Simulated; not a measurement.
**H₄O₃Si: density, localisation and related maps**

Input file:

```
crystal:
  periodic: [false, false, false]
  atoms:
    - { symbol: Si, position_ang: [0.0, 0.0, 0.0] }
    - { symbol: H, position_ang: [0.0, 0.0, 1.46] }
    - { symbol: O, position_ang: [1.5842, 0.0, -0.5594] }
    - { symbol: H, position_ang: [1.9006, -0.9521, -0.6761] }
    - { symbol: O, position_ang: [-0.7913, 1.3709, -0.5594] }
    - { symbol: H, position_ang: [-1.7491, 1.1401, -0.7818] }
    - { symbol: O, position_ang: [-0.7913, -1.3709, -0.5594] }
    - { symbol: H, position_ang: [-1.2459, -1.8365, 0.2129] }
basis:
  gaussian: { orbitals: "6-31G" }
hamiltonian:
  xc: pbe
  dispersion: d4
relax:
  f_tol: 0.02
  max_steps: 40
output:
  orbitals: {}
```

Run with:

```sh
dft run input.yaml --threads 1 --pin off --max-ram 2048MiB --backend cpu --events-out ev --progress --plain --runs-dir out
```

The fields are those of the run's last geometry, not of the input's.

The calculation used RKS PBE-D4/6-31G.

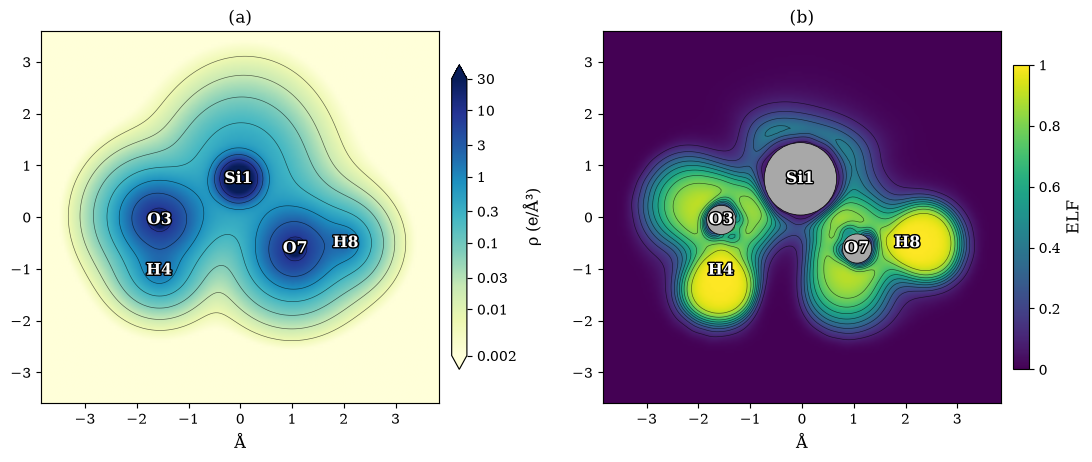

Figure 1. (a) total electron density; (b) electron localisation function on the plane of atoms O3, Si1 and O7. Grey discs cover the atomic cores in the ELF map.

> Read the bonding off the picture.

- The plane passes through Si, O and H nuclei.
- Si–O (1.72 Å): ρ is about 0.85 e/Å³ halfway; the ELF peaks at about 0.85 between the atoms; a shared but strongly polarised pair.
- O–H (0.98 Å): ρ at the midpoint is about 3.3 e/Å³; the ELF climbs to about 1 towards the hydrogen, as it does in any bond to H: a covalent bond by its length.
- The ELF also peaks beside O7 and O3, away from the bonds: lone-pair regions.

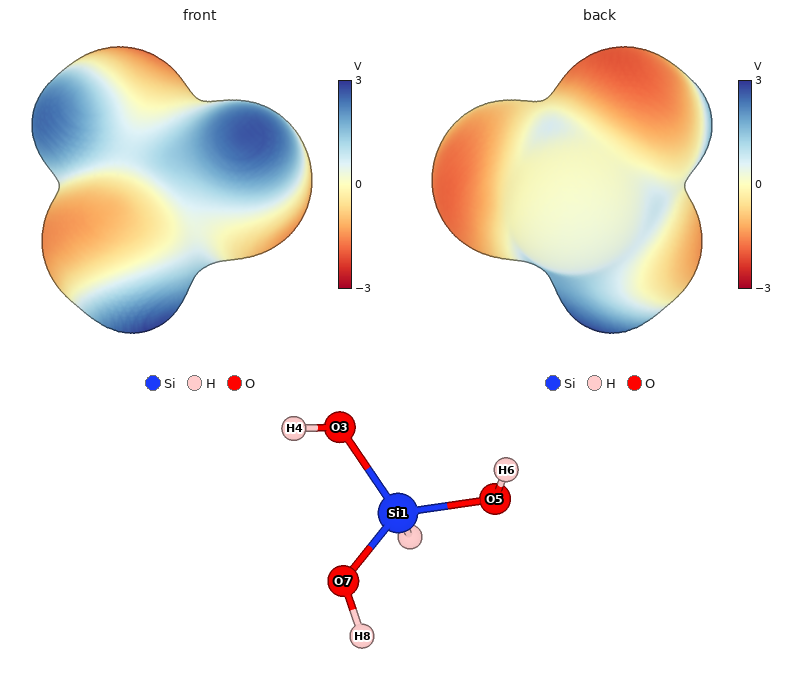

Figure 2. The electrostatic potential painted on the density surface at 0.002 e/bohr³, seen from the front and from behind; red is negative and blue positive. The bare structure is drawn below in the same view.

> Describe the electrostatic potential map.

The most negative region (about −2.0 V) lies over O3, the most positive (about +2.8 V) over H8. O3 is a likely acceptor of a hydrogen bond.

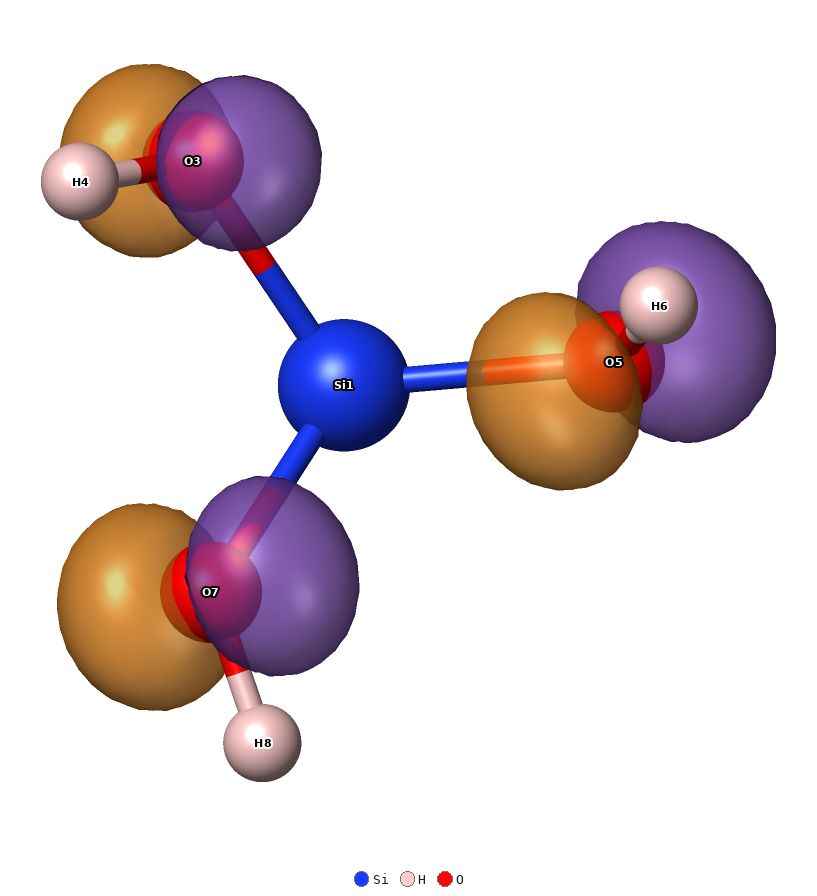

Figure 3. The HOMO−1 at ±0.2 Å⁻³ᐟ² (orange and purple are the two phases), seen across its widest extent.

> Describe this orbital and give its energy.

By Hirshfeld shares it lies mainly on O5 (about 35 %), O7 (about 30 %) and O3 (about 20 %); largely a combination of lone pairs on O5, O7 and O3. Its energy is −7.15 eV.

Timing: the PBE-D4/6-31G relaxation behind this (8 atoms in its input) took 29 s (wall time) on one thread of Arm Neoverse N1, with a peak memory of 0.11 GiB. The host was shared with other jobs. The program was a development build.
